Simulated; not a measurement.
## Mg$_{63}$Si$_{31}$: single-point calculation (part 1 of 2)

The run: single-point calculation of Mg$_{63}$Si$_{31}$ (defect cell, 94 atoms in the cell). Method and program: DFT, HSE06, PAW, plane waves (unnamed code).

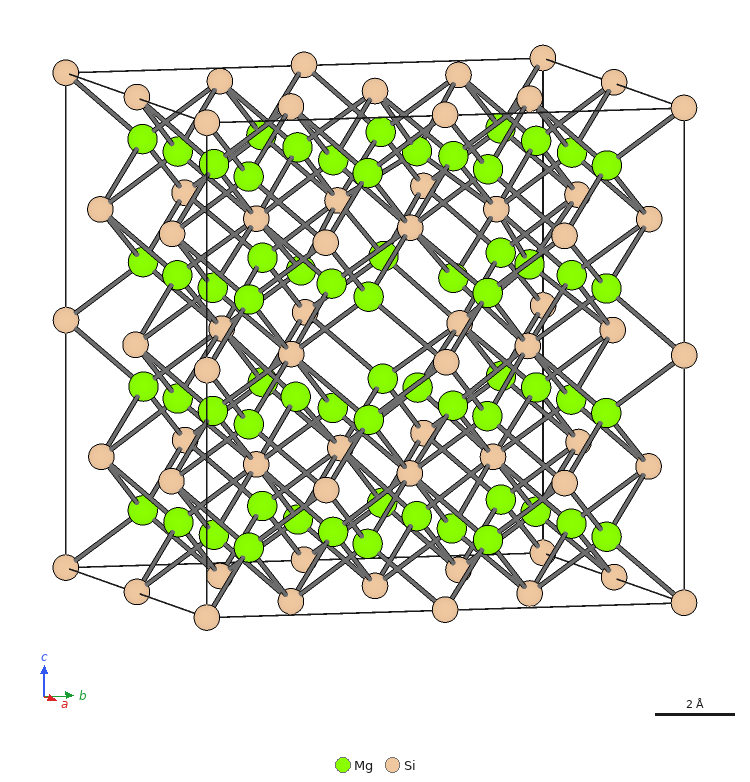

**Figure 1.** The structure as given in the input (ball-and-stick view of the cell of the calculation, seen slightly off an axis). An atom can appear more than once, as a periodic image.

## Input
```yaml
crystal:
  lattice:
    - [12.649498, 0.000000, 0.000000]
    - [0.000000, 12.649498, 0.000000]
    - [0.000000, 0.000000, 12.649498]
  atoms:
    - { symbol: Mg, position: [0.373812, 0.125399, 0.125879] }
    - { symbol: Mg, position: [0.374787, 0.122797, 0.625176] }
    - { symbol: Mg, position: [0.374846, 0.624620, 0.123322] }
    - { symbol: Mg, position: [0.875363, 0.124706, 0.125254] }
    - { symbol: Mg, position: [0.874847, 0.125310, 0.626672] }
    - { symbol: Mg, position: [0.874913, 0.626208, 0.125709] }
    - { symbol: Mg, position: [0.877391, 0.624765, 0.625265] }
    - { symbol: Mg, position: [0.125581, 0.374521, 0.126168] }
    - { symbol: Mg, position: [0.124951, 0.375368, 0.627890] }
    - { symbol: Mg, position: [0.125223, 0.874648, 0.124141] }
    - { symbol: Mg, position: [0.125941, 0.874177, 0.623236] }
    - { symbol: Mg, position: [0.624039, 0.375681, 0.124200] }
    - { symbol: Mg, position: [0.627286, 0.371655, 0.626333] }
    - { symbol: Mg, position: [0.625710, 0.874624, 0.126083] }
    - { symbol: Mg, position: [0.624516, 0.875625, 0.628052] }
    - { symbol: Mg, position: [0.125602, 0.125693, 0.374975] }
    - { symbol: Mg, position: [0.125221, 0.123750, 0.875099] }
    - { symbol: Mg, position: [0.124815, 0.627352, 0.375851] }
    - { symbol: Mg, position: [0.125893, 0.622749, 0.874706] }
    - { symbol: Mg, position: [0.624113, 0.123663, 0.376089] }
    - { symbol: Mg, position: [0.625786, 0.125592, 0.875079] }
    - { symbol: Mg, position: [0.627231, 0.625795, 0.372044] }
    - { symbol: Mg, position: [0.624446, 0.627606, 0.876092] }
    - { symbol: Mg, position: [0.124841, 0.124375, 0.124783] }
    - { symbol: Mg, position: [0.125137, 0.124529, 0.626412] }
    - { symbol: Mg, position: [0.125078, 0.625939, 0.124951] }
    - { symbol: Mg, position: [0.139157, 0.624764, 0.625264] }
    - { symbol: Mg, position: [0.625303, 0.125394, 0.125909] }
    - { symbol: Mg, position: [0.624345, 0.123253, 0.624878] }
    - { symbol: Mg, position: [0.624257, 0.624407, 0.123696] }
    - { symbol: Mg, position: [0.619163, 0.629100, 0.629521] }
    - { symbol: Mg, position: [0.372695, 0.371614, 0.372017] }
    - { symbol: Mg, position: [0.372629, 0.375306, 0.875961] }
    - { symbol: Mg, position: [0.372584, 0.875569, 0.375841] }
    - { symbol: Mg, position: [0.377363, 0.874116, 0.874645] }
    - { symbol: Mg, position: [0.876942, 0.375720, 0.376120] }
    - { symbol: Mg, position: [0.874012, 0.374270, 0.874552] }
    - { symbol: Mg, position: [0.874107, 0.874195, 0.374743] }
    - { symbol: Mg, position: [0.876451, 0.874722, 0.875242] }
    - { symbol: Mg, position: [0.374956, 0.375516, 0.124079] }
    - { symbol: Mg, position: [0.373352, 0.382552, 0.627215] }
    - { symbol: Mg, position: [0.373217, 0.874354, 0.124642] }
    - { symbol: Mg, position: [0.375456, 0.860777, 0.625259] }
    - { symbol: Mg, position: [0.874608, 0.373919, 0.125329] }
    - { symbol: Mg, position: [0.876081, 0.375557, 0.624904] }
    - { symbol: Mg, position: [0.875108, 0.874609, 0.124840] }
    - { symbol: Mg, position: [0.875017, 0.874389, 0.626571] }
    - { symbol: Mg, position: [0.374908, 0.123624, 0.376041] }
    - { symbol: Mg, position: [0.373154, 0.124224, 0.874888] }
    - { symbol: Mg, position: [0.373220, 0.626920, 0.382947] }
    - { symbol: Mg, position: [0.375468, 0.624802, 0.861109] }
    - { symbol: Mg, position: [0.874575, 0.124865, 0.374419] }
    - { symbol: Mg, position: [0.875098, 0.124448, 0.875079] }
    - { symbol: Mg, position: [0.876051, 0.624467, 0.376043] }
    - { symbol: Mg, position: [0.875014, 0.626147, 0.874859] }
    - { symbol: Mg, position: [0.124851, 0.375942, 0.376439] }
    - { symbol: Mg, position: [0.124314, 0.373070, 0.875685] }
    - { symbol: Mg, position: [0.124327, 0.875214, 0.373526] }
    - { symbol: Mg, position: [0.125606, 0.873925, 0.874474] }
    - { symbol: Mg, position: [0.625719, 0.374398, 0.374790] }
    - { symbol: Mg, position: [0.623704, 0.375978, 0.875303] }
    - { symbol: Mg, position: [0.623692, 0.874750, 0.376536] }
    - { symbol: Mg, position: [0.626549, 0.875464, 0.875972] }
    - { symbol: Si, position: [0.999820, 0.999918, 0.000257] }
    - { symbol: Si, position: [0.998521, 0.000784, 0.500139] }
    - { symbol: Si, position: [0.998518, 0.499631, 0.001172] }
    - { symbol: Si, position: [0.001908, 0.500930, 0.501435] }
    - { symbol: Si, position: [0.499976, 0.001188, 0.001574] }
    - { symbol: Si, position: [0.499211, 0.998471, 0.500932] }
    - { symbol: Si, position: [0.499192, 0.500374, 0.998822] }
    - { symbol: Si, position: [0.249900, 0.249003, 0.001094] }
    - { symbol: Si, position: [0.252112, 0.251998, 0.501173] }
    - { symbol: Si, position: [0.250613, 0.748850, 0.998792] }
    - { symbol: Si, position: [0.248271, 0.751919, 0.496467] }
    - { symbol: Si, position: [0.749624, 0.250104, 0.000311] }
    - { symbol: Si, position: [0.749056, 0.250937, 0.499786] }
    - { symbol: Si, position: [0.750771, 0.750046, 0.001262] }
    - { symbol: Si, position: [0.747477, 0.747112, 0.501280] }
    - { symbol: Si, position: [0.249896, 0.000599, 0.249402] }
    - { symbol: Si, position: [0.250548, 0.998263, 0.749458] }
    - { symbol: Si, position: [0.252051, 0.500690, 0.252414] }
    - { symbol: Si, position: [0.248194, 0.495991, 0.752436] }
    - { symbol: Si, position: [0.749628, 0.999713, 0.250581] }
    - { symbol: Si, position: [0.750813, 0.000700, 0.750531] }
    - { symbol: Si, position: [0.749135, 0.499385, 0.251325] }
    - { symbol: Si, position: [0.747478, 0.500822, 0.747642] }
    - { symbol: Si, position: [0.000158, 0.249923, 0.250467] }
    - { symbol: Si, position: [0.999067, 0.249099, 0.750306] }
    - { symbol: Si, position: [0.999065, 0.749908, 0.249546] }
    - { symbol: Si, position: [0.001792, 0.748943, 0.749378] }
    - { symbol: Si, position: [0.499799, 0.251248, 0.251724] }
    - { symbol: Si, position: [0.499001, 0.251635, 0.748213] }
    - { symbol: Si, position: [0.498939, 0.747728, 0.252136] }
    - { symbol: Si, position: [0.505199, 0.752852, 0.753206] }
  symmetry: { detect: false }
kpoints:
  mp_grid: { grid: [1, 1, 1], shift: [0.25, 0.25, 0.25] }
hamiltonian:
  xc: hse06
scf:
  occupations: { method: fermi_dirac, width: 0.01 }
output:
  forces: true
  eigenvalues: true
  populations: true
  eigenstates: { kpoints: [[0.25, 0.25, 0.25]], e_range: [-6.0, 6.0], localisation: true }
```

Command:
```bash
dft run in.yaml --threads 4 --pin off --max-ram 61750MiB --runs-dir r --events-out ev --progress --plain --backend cuda --devices 0, --max-vram 37GiB
```

## What the program printed
```
Pseudopotentials: kind: paw
Functional definition: HSE06
  parameter a = 0.25
  parameter omega = 0.11/bohr
  exchange = pbe_x - a*pbe_x_sr(omega) + a*exact_x_sr(omega)
  correlation = pbe_c
Crystal: 94 atoms, lattice volume = 2024.044 Å³
Basis set: ecut = 420 eV, 39607 PW (Γ), exchange–correlation on 180×180×180 points (8 copies of the dense FFT grid, shifted against one another)
Bands: 471, of which v1, the nominal top of the filled ones, is band 377 counted from 1 (376 counted from 0)
Symmetry: 1 space group operations
k-points: 1
Non-local potential: Mg, projectors of the file, l = 0: 3, l = 1: 2, l = 2: 1
Non-local potential: Si, projectors of the file, l = 0: 2, l = 1: 2, l = 2: 2
PAW form: soft (Blöchl's): semilocal exchange-correlation on the pseudo side does not see the compensation charge
PAW frozen core: Mg, regenerated for the run's functional, and the local potential with it (the file was generated under x = pbe(κ = 0.804, μ = 0.2195149727645171), c = pbe(β = 0.06672455060314922))
PAW frozen core: Si, regenerated for the run's functional, and the local potential with it (the file was generated under x = pbe(κ = 0.804, μ = 0.2195149727645171), c = pbe(β = 0.06672455060314922))
PAW one-centre angular grid: Mg, 110 points (default); XC on 96 Gauss nodes
PAW one-centre angular grid: Si, 110 points (default); XC on 64 Gauss nodes
Initial density: superposition of atomic densities (neutral atoms: chi_scale 0, normalization atom), corrected by the library's trained network
Initial wavefunctions: pseudopotential atomic-orbital guess
Functional: x = pbe(κ = 0.804, μ = 0.2195149727645171), c = pbe(β = 0.06672455060314922), warm-up for x = pbe(κ = 0.804, μ = 0.2195149727645171) + 0.25 (exact − pbe) at short range (hse, ω = 0.20786987370883472 Å⁻¹), c = pbe(β = 0.06672455060314922); HSE06 as pw.x's `hse` composes it (authors' and Libxc's form: `xc: wpbeh`)
SCF iter   1: F=—  HF=-140922.406011 eV  |F-HF|=—  |Δ(HF+E_count)|=         —  Δρ=5.06e-3  dr2=1.86e0  ethr=1.77e-3  ⟨swp⟩=15.0  Hψ=2453  notcnv=0
preconditioner: auto → none  [insulator: Δε(μ)=0.637 eV  Ē_g=6.314 eV  σ=0.010 eV  W_gap=1.00  n_scr=436 (ndim 8)  ℏωp=13.1 eV  f_vac=0.012  D(μ)=0.00/eV (n_scr^D=0)]
SCF iter   2: F=—  HF=-140922.366347 eV  |F-HF|=—  |Δ(HF+E_count)|=   3.97e-2  Δρ=3.09e-3  dr2=3.55e0  ethr=2.46e-4  ⟨swp⟩=14.0  Hψ=1450  notcnv=0
SCF iter   3: F=—  HF=-140922.180556 eV  |F-HF|=—  |Δ(HF+E_count)|=   1.86e-1  Δρ=2.27e-3  dr2=2.00e0  ethr=2.46e-4  ⟨swp⟩=15.0  Hψ=1376  notcnv=0
SCF iter   4: F=—  HF=-140921.987948 eV  |F-HF|=—  |Δ(HF+E_count)|=   1.93e-1  Δρ=1.22e-3  dr2=4.32e-1  ethr=2.46e-4  ⟨swp⟩=4.0  Hψ=1019  notcnv=0
iter 5 solved again at ethr=2.62e-6 eV; its pass at ethr=5.73e-5 eV (dr2=1.98e-2 eV) is discarded
SCF iter   5: F=—  HF=-140921.943116 eV  |F-HF|=—  |Δ(HF+E_count)|=   4.48e-2  Δρ=5.00e-4  dr2=1.76e-2  ethr=2.62e-6  ⟨swp⟩=15.0  Hψ=2545  notcnv=0  defer=3
eigensolver tolerance schedule: the retry pair's looser diagonalisation over-reported the residual by 0.12 of it (diagonalisation noise at 0.13 of the residual, at the tolerance the schedule requests for it); recorded, not acted on — ethr = c·dr2/N_el stays at c = 1.0e-1
SCF iter   6: F=—  HF=-140921.942338 eV  |F-HF|=—  |Δ(HF+E_count)|=   7.78e-4  Δρ=1.12e-4  dr2=5.08e-4  ethr=2.33e-6  ⟨swp⟩=7.0  Hψ=1139  notcnv=0
SCF iter   7: F=—  HF=-140921.942424 eV  |F-HF|=—  |Δ(HF+E_count)|=   8.53e-5  Δρ=3.32e-5  dr2=5.01e-5  ethr=6.74e-8  ⟨swp⟩=7.0  Hψ=1097  notcnv=0  defer=4
SCF iter   8: F=-140921.942412 eV  HF=-140921.942427 eV  |F-HF|=1.52e-5  |Δ(HF+E_count)|=   3.65e-6  Δρ=1.61e-5  dr2=1.99e-5  ethr=6.64e-9  ⟨swp⟩=6.0  Hψ=1041  notcnv=0
SCF 1 stopped early in 8 iterations: F = -140921.942412 eV  dr2 = 1.99e-5
  greatest PAW one-centre occupation: 1.000 electrons in one spin orbital (limit 2), on the Mg atom at site 56 (counted from 0), in its partial waves of l = 0
Initial density: handed on by an earlier stage of this run
Initial wavefunctions: those handed on with the density
Functional: x = pbe(κ = 0.804, μ = 0.2195149727645171) + 0.25 (exact − pbe) at short range (hse, ω = 0.20786987370883472 Å⁻¹), c = pbe(β = 0.06672455060314922); HSE06 as pw.x's `hse` composes it (authors' and Libxc's form: `xc: wpbeh`)
Exchange kernel: α = 0.2500, screened, ω = 0.2079 Å⁻¹, Wigner–Seitz truncation, v(0) = 994.6248 eV·Å³, q-mesh 1×1×1, nearest image of the exchange supercell L = 12.65 Å, pair-density grid 54×54×54, without the augmentation charges, whose exchange is taken in its separable form (sized by the pseudopotential files, 90×90×90 at the most), smooth part of the exchange summed in real space on grids 56×7
Frozen-core exchange: fock
SCF iter   1: F=—  HF=-140956.972753 eV  |F-HF|=—  |Δ(HF+E_count)|=         —  Δρ=3.70e-3  dr2=1.58e-1  ethr=2.64e-8  ⟨swp⟩=14.0  Hψ=2842  notcnv=0
preconditioner: auto → none  [insulator: Δε(μ)=1.063 eV  Ē_g=7.342 eV  σ=0.010 eV  W_gap=1.00  n_scr=436 (ndim 8)  ℏωp=13.1 eV  f_vac=0.005  D(μ)=0.00/eV (n_scr^D=0)]
SCF iter   2: F=—  HF=-140956.863170 eV  |F-HF|=—  |Δ(HF+E_count)|=   1.10e-1  Δρ=1.16e-3  dr2=4.73e-2  ethr=2.64e-8  ⟨swp⟩=5.0  Hψ=1932  notcnv=0
SCF iter   3: F=—  HF=-140956.879366 eV  |F-HF|=—  |Δ(HF+E_count)|=   1.62e-2  Δρ=7.22e-4  dr2=1.93e-1  ethr=2.64e-8  ⟨swp⟩=6.0  Hψ=1999  notcnv=0  recentre
SCF iter   4: F=—  HF=-140956.851512 eV  |F-HF|=—  |Δ(HF+E_count)|=   2.79e-2  Δρ=2.16e-4  dr2=1.67e-2  ethr=2.64e-8  ⟨swp⟩=5.0  Hψ=1892  notcnv=0
SCF iter   5: F=—  HF=-140956.971216 eV  |F-HF|=—  |Δ(HF+E_count)|=   1.20e-1  Δρ=4.25e-4  dr2=4.40e-3  ethr=2.64e-8  ⟨swp⟩=5.0  Hψ=1995  notcnv=0
SCF iter   6: F=—  HF=-140956.969675 eV  |F-HF|=—  |Δ(HF+E_count)|=   1.54e-3  Δρ=7.57e-5  dr2=4.07e-4  ethr=2.64e-8  ⟨swp⟩=4.0  Hψ=1340  notcnv=0
SCF iter   7: F=—  HF=-140956.971655 eV  |F-HF|=—  |Δ(HF+E_count)|=   1.98e-3  Δρ=6.95e-5  dr2=3.18e-4  ethr=1.89e-8  ⟨swp⟩=4.0  Hψ=1375  notcnv=0
SCF iter   8: F=—  HF=-140956.971595 eV  |F-HF|=—  |Δ(HF+E_count)|=   5.97e-5  Δρ=1.82e-5  dr2=6.00e-5  ethr=1.89e-8  ⟨swp⟩=3.0  Hψ=972  notcnv=0
SCF iter   9: F=-140956.971582 eV  HF=-140956.971589 eV  |F-HF|=7.18e-6  |Δ(HF+E_count)|=   6.39e-6  Δρ=1.29e-5  dr2=1.90e-5  ethr=6.64e-9  ⟨swp⟩=3.0  Hψ=879  notcnv=0
SCF 2 stopped early in 9 iterations: F = -140956.971582 eV  dr2 = 1.90e-5
  Residual-converged pass: ⟨swp⟩=5.0  Hψ=1335  notcnv=0  max |occ|·‖R‖ = 6.5e-6 eV (tolerance 6.7e-6 eV)  dr2=2.00e-5  dr2_onsite=1.85e-7  max |Δocc| = 0.0e0
hybrid outer 1: dexx = +1.244e-1 eV, tail = 1.18e-3 eV
SCF iter   1: F=—  HF=-140956.966415 eV  |F-HF|=—  |Δ(HF+E_count)|=         —  Δρ=3.50e-5  dr2=1.50e-5  ethr=7.85e-7  ⟨swp⟩=8.0  Hψ=995  notcnv=0
preconditioner: auto → none  [insulator: Δε(μ)=1.052 eV  Ē_g=7.344 eV  σ=0.010 eV  W_gap=1.00  n_scr=436 (ndim 8)  ℏωp=13.1 eV  f_vac=0.006  D(μ)=0.00/eV (n_scr^D=0)]
SCF iter   2: F=—  HF=-140956.966420 eV  |F-HF|=—  |Δ(HF+E_count)|=   4.76e-6  Δρ=9.40e-6  dr2=5.88e-6  ethr=1.88e-9  ⟨swp⟩=4.0  Hψ=1482  notcnv=0
SCF iter   3: F=—  HF=-140956.966419 eV  |F-HF|=—  |Δ(HF+E_count)|=   8.07e-7  Δρ=4.85e-6  dr2=3.19e-6  ethr=6.62e-10  ⟨swp⟩=3.0  Hψ=916  notcnv=0
SCF iter   4: F=—  HF=-140956.966419 eV  |F-HF|=—  |Δ(HF+E_count)|=   3.30e-7  Δρ=3.62e-6  dr2=7.23e-7  ethr=3.06e-10  ⟨swp⟩=3.0  Hψ=912  notcnv=0
SCF iter   5: F=—  HF=-140956.966423 eV  |F-HF|=—  |Δ(HF+E_count)|=   4.15e-6  Δρ=3.62e-6  dr2=4.36e-7  ethr=2.26e-11  ⟨swp⟩=6.0  Hψ=1786  notcnv=0
SCF iter   6: F=-140956.966423 eV  HF=-140956.966423 eV  |F-HF|=1.73e-8  |Δ(HF+E_count)|=   1.12e-7  Δρ=1.13e-6  dr2=3.11e-8  ethr=2.26e-11  ⟨swp⟩=3.0  Hψ=1163  notcnv=0
SCF 3 converged in 6 iterations: F = -140956.966423 eV  dr2 = 3.11e-8
  Residual-converged pass: ⟨swp⟩=3.0  Hψ=862  notcnv=0  max |occ|·‖R‖ = 3.0e-6 eV (tolerance 3.0e-6 eV)  dr2=3.12e-8  dr2_onsite=3.81e-9  max |Δocc| = 0.0e0
```

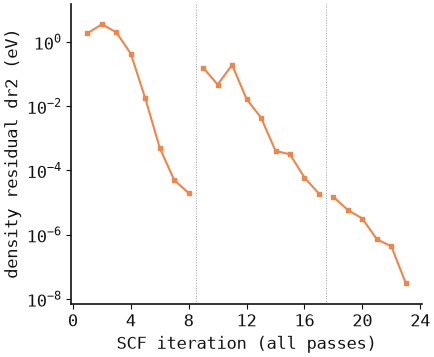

**Figure 2.** Convergence of the self-consistent field: density residual dr2 against the SCF iteration. The run starts with a semilocal functional; after that each stretch between dotted lines is one SCF of the hybrid functional between two exact rebuilds of the exchange operator by the outer loop. Early passes are stopped at a loose threshold. The passes take 8, 9 and 6 iterations.

Cost: the HSE06 single point behind this (94 atoms in its input) took 83 s of wall time on one NVIDIA H100 GPU, with 4 threads of AMD EPYC 7R13. The host was shared with other jobs. The unnamed code was a development build.
